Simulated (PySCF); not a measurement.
# C₅H₇N₂O+: runs on many settings, part 2 of 2

PySCF 2.14.0. Atoms count from 0. Earlier steps stand in the parts before.

**6. NMR shieldings: revPBE/6-31G**

Job settings and geometry (Å):

```
{"job": {"kind": "nmr", "xc": "revPBE", "basis": "6-31G", "pop": false}, "charge": 1, "multiplicity": 1}
C      2.300838    -0.304021     0.264600
C      1.335995     0.645836    -0.325756
O      1.534264     1.657456    -0.907185
N     -0.079624     0.249305    -0.149567
C     -0.609004    -0.851237     0.471763
C     -1.961322    -0.760576     0.366403
N     -2.230225     0.391415    -0.315652
C     -1.089438     0.987763    -0.619116
H      2.143753    -0.397876     1.338244
H      2.199818    -1.289550    -0.187799
H      3.308312     0.064950     0.086367
H     -0.012678    -1.608931     0.937048
H     -2.728736    -1.419312     0.720668
H     -3.156093     0.730424    -0.548857
H     -0.960275     1.912344    -1.153071
```

With the program's defaults for keys left out, this is: GIAO revPBE/6-31G NMR shielding, non-relativistic, gas phase.

The log of the run:

```text
coarse grid: 12984 points
cycle   1  E = -378.9305909932  dE =  1.830e+00  |g| = 9.163e-01  |ddm| = 4.098e+00
cycle   2  E = -375.7517503063  dE =  3.179e+00  |g| = 2.950e+00  |ddm| = 3.929e+00
cycle   3  E = -379.0063066630  dE = -3.255e+00  |g| = 6.322e-01  |ddm| = 3.735e+00
cycle   4  E = -379.1109447926  dE = -1.046e-01  |g| = 1.977e-01  |ddm| = 7.095e-01
cycle   5  E = -379.1080694371  dE =  2.875e-03  |g| = 2.195e-01  |ddm| = 3.888e-01
cycle   6  E = -379.1202835289  dE = -1.221e-02  |g| = 3.202e-02  |ddm| = 2.364e-01
cycle   7  E = -379.1205044612  dE = -2.209e-04  |g| = 1.288e-02  |ddm| = 3.893e-02
cycle   8  E = -379.1205412328  dE = -3.677e-05  |g| = 4.485e-03  |ddm| = 1.620e-02
cycle   9  E = -379.1205465046  dE = -5.272e-06  |g| = 9.411e-04  |ddm| = 5.815e-03
final grid: 126840 points
cycle  10  E = -379.0242756055  dE = -1.114e-05  |g| = 1.931e-02  |ddm| = 4.748e-02
cycle  11  E = -379.0237872369  dE =  4.884e-04  |g| = 5.229e-02  |ddm| = 6.722e-02
cycle  12  E = -379.0243466059  dE = -5.594e-04  |g| = 7.355e-03  |ddm| = 5.560e-02
cycle  13  E = -379.0243583745  dE = -1.177e-05  |g| = 1.380e-03  |ddm| = 7.406e-03
cycle  14  E = -379.0243588238  dE = -4.492e-07  |g| = 3.582e-04  |ddm| = 1.589e-03
cycle  15  E = -379.0243588532  dE = -2.940e-08  |g| = 1.091e-04  |ddm| = 4.668e-04
cycle  16  E = -379.0243588562  dE = -2.972e-09  |g| = 3.017e-05  |ddm| = 1.347e-04
cycle  17  E = -379.0243588564  dE = -2.198e-10  |g| = 8.585e-06  |ddm| = 3.405e-05
converged SCF energy = -379.0243588564

GIAO shielding tensors (ppm)
atom      isotropic    diamagn.    paramagn.     s11        s22        s33       span
  0 C      175.759     251.626     -75.867    159.638    165.758    201.881     42.242
  1 C       43.132     245.388    -202.257    -73.884     84.557    118.722    192.606
  2 O     -172.432     391.292    -563.724   -537.039   -291.216    310.958    847.997
  3 N       45.293     341.060    -295.767    -35.994     19.490    152.383    188.376
  4 C       83.518     255.236    -171.719     18.895     78.161    153.496    134.602
  5 C       82.122     259.423    -177.301     21.158     74.947    150.262    129.104
  6 N      101.869     338.840    -236.971      7.331     93.451    204.826    197.495
  7 C       76.123     256.419    -180.296     34.792     47.355    146.223    111.431
  8 H       29.893      29.081       0.812     26.120     29.231     34.330      8.210
  9 H       29.895      29.089       0.806     26.113     29.249     34.324      8.210
 10 H       29.775      27.770       2.005     25.691     27.720     35.915     10.224
 11 H       25.406      29.771      -4.365     22.138     26.279     27.800      5.663
 12 H       25.565      28.193      -2.628     22.644     25.843     28.208      5.564
 13 H       23.885      29.303      -5.418     19.001     22.975     29.679     10.677
 14 H       24.423      29.844      -5.421     20.603     25.271     27.396      6.793
```

Wall time 16 s (1 thread of Arm Neoverse V1, shared host).

In short: δ C1 154.0, C7 121.0, C5 115.0, C4 113.6, H13 9.19, H14 8.65 ppm.

**7. Side by side: NMR shifts**

Shifts (ppm) of some atoms, chosen among heavy atoms and hydrogens apart, with basis size and wall time:

| run | C1 | C7 | H13 | H14 | O2 | N3 | N6 | functions | time |
| --- | --- | --- | --- | --- | --- | --- | --- | --- | --- |
| PBE0/pcSseg-1 | 168.7 | 139.4 | 9.97 | 8.98 | 545.1 | 252.4 | 194.1 | 171 | 26 s |
| PBE0/ANO-RCC-VDZP | 165.9 | 134.5 | 10.57 | 9.37 | 512.6 | 253.3 | 192.9 | 147 | 37 s |
| revPBE/6-31G | 154.0 | 121.0 | 9.19 | 8.65 | 486.5 | 212.9 | 156.3 | 86 | 16 s |

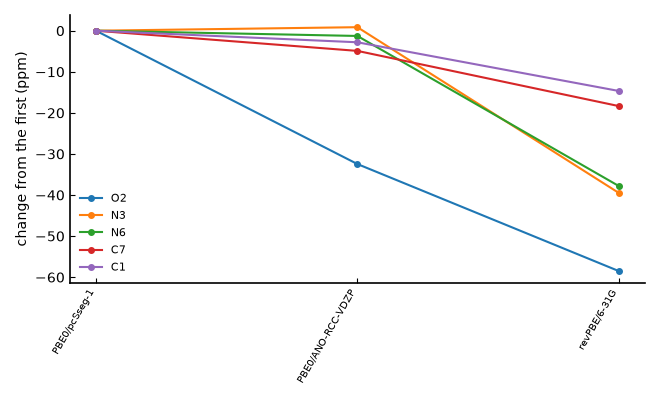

How five of the tabulated atoms move from run to run.

**8. Side by side: electronic excitations**

Excitations and ground-state properties, with basis size and wall time:

| run | lowest singlet (eV) | brightest (eV) | f | gap (eV) | α (Å³) | functions | time |
| --- | --- | --- | --- | --- | --- | --- | --- |
| PBE0/def2-SVPD | 4.76 | 7.61 | 0.360 | 6.31 | 9.84 | 219 | 37 s |
| PBE0/def2-SVPD in benzene | 4.90 | 7.43 | 0.509 | 6.20 | 11.21 | 219 | 44 s |

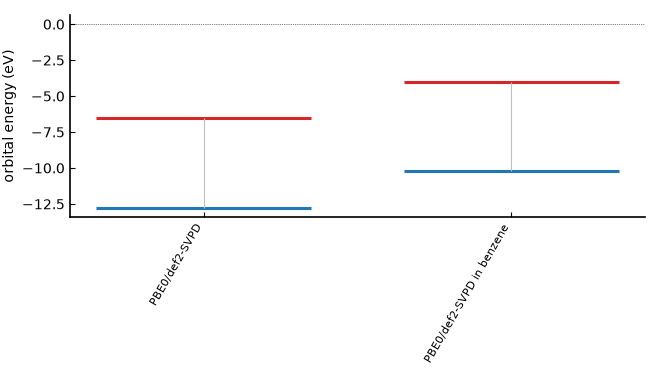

HOMO (blue) and LUMO (red) run by run.

**9. Summary of results**

This closing draws on all 2 parts.

| quantity | value |
| --- | --- |
| 13C shifts against TMS (PBE0/pcSseg-1) | 168.7, 139.4, 128.8, 126.8, 22.2 ppm |
| 1H shifts against TMS (PBE0/pcSseg-1, means over atoms taken as alike) | 9.97, 8.98, 7.87, 7.75, 3.17 ppm |
| 17O shifts against H2O (PBE0/pcSseg-1) | 545.1 ppm |
| 15N shifts against NH3 (PBE0/pcSseg-1) | 252.4, 194.1 ppm |
| lowest singlet (PBE0/def2-SVPD) | 4.76 eV (261 nm), f = 0.000 |
| brightest single state of those computed | state 5, 7.61 eV, f = 0.360 |
| lowest triplet | 4.07 eV |
| range of the shift of O2 | 486.5 to 545.1 ppm |
| range of the lowest singlet | 4.76 to 4.90 eV |

Single values in the summary come from the first run of each kind that ended normally (PBE0/pcSseg-1; PBE0/def2-SVPD), which need not be the best level. At PBE0/pcSseg-1: Shielding is most anisotropic at O2 (span 880 ppm, paramagnetic term -608 ppm). NICS(1)zz of -27 ppm above the planar ring from N3 marks a diatropic (aromatic) ring current. At PBE0/pcSseg-1, counted by nearest atom on the grid, the HOMO lies on C4, C5 about 30 % each; C7 21 %, the LUMO on C7 25 %; C1 19 %. The first singlet state (HOMO−1→LUMO 0.94) lies at 4.76 eV and is dark; of the 6 states computed, the strongest absorption comes from state 5 at 7.61 eV. The lowest triplet lies 0.69 eV below the lowest singlet (triplets in Tamm-Dancoff, singlets in full TDDFT). In ppm, O2 moves most: its shift spreads over 58.5 ppm, from 486.5 (revPBE/6-31G) to 545.1 (PBE0/pcSseg-1). Part of that comes from the computed reference. The lowest singlet runs from 4.76 eV (PBE0/def2-SVPD) to 4.90 eV (PBE0/def2-SVPD in benzene), while the orbital gap spans 6.20 to 6.31 eV. The lowest state need not be the same one in every run. The runs solved for a few states only, so the brightest column depends on that window.
